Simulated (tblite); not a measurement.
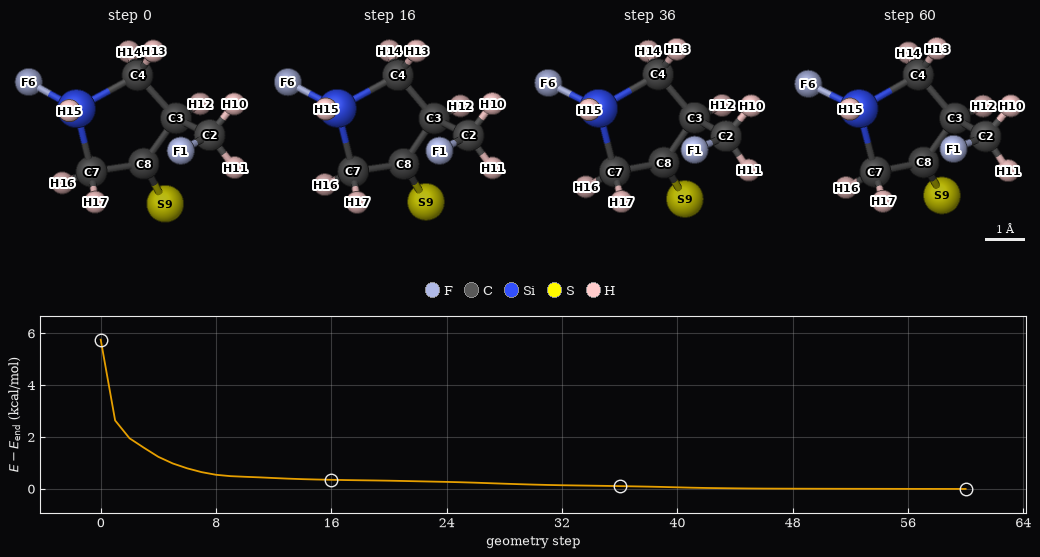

Frames of a relaxation of C5H8F2SSi, marked on the history of the run. A ball-and-stick model, seen at a tilt.

The calculation used GFN2-xTB geometry optimisation, gas phase in tblite 0.8.0. 

**Describe the path.**

The atom that moves furthest after the best rigid fit is the S atom (0.29 Å). By element the largest moves are S 0.29 Å, H 0.21 Å, F 0.20 Å, C 0.12 Å, Si 0.09 Å. Among the contacts that change: C–S 1.680 → 1.622 Å, H–Si 1.493 → 1.446 Å, C–C 1.529 → 1.488 Å, C–Si 1.869 → 1.904 Å. Bond angles that change, for instance: F–Si–H 112.4° → 106.0°, C–Si–H 114.0° → 119.2°, Si–C–H 112.1° → 116.1°. Over 60 geometry steps the energy falls by 5.76 kcal/mol. From step 0 to 16: an H atom moves most (0.10 Å), energy −5.41 kcal/mol. From step 16 to 36: F and H atoms move most (0.13 Å), energy −0.24 kcal/mol. From step 36 to 60: the S atom moves most (0.16 Å), energy −0.11 kcal/mol.

| step | E − E(0), kcal/mol |
| --- | --- |
| 0 | 0.00 |
| 1 | -3.12 |
| 2 | -3.81 |
| 3 | -4.17 |
| 4 | -4.52 |
| 5 | -4.78 |
| 6 | -4.97 |
| 7 | -5.11 |
| 8 | -5.22 |
| 9 | -5.27 |
| 10 | -5.29 |
| 13 | -5.36 |
| 15 | -5.40 |
| 18 | -5.43 |
| 21 | -5.45 |
| 23 | -5.48 |
| 26 | -5.52 |
| 28 | -5.56 |
| 31 | -5.61 |
| 34 | -5.63 |
| 36 | -5.65 |
| 39 | -5.68 |
| 42 | -5.72 |
| 44 | -5.74 |
| 47 | -5.75 |
| 49 | -5.75 |
| 52 | -5.76 |
| 55 | -5.76 |
| 57 | -5.76 |
| 60 | -5.76 |

The GFN2-xTB geometry optimisation behind this (17 atoms in its input) took 0.86 s of wall time on one thread of Arm Neoverse N1, with a peak memory of 0.18 GiB. The host was shared with other jobs, which can slow a run.
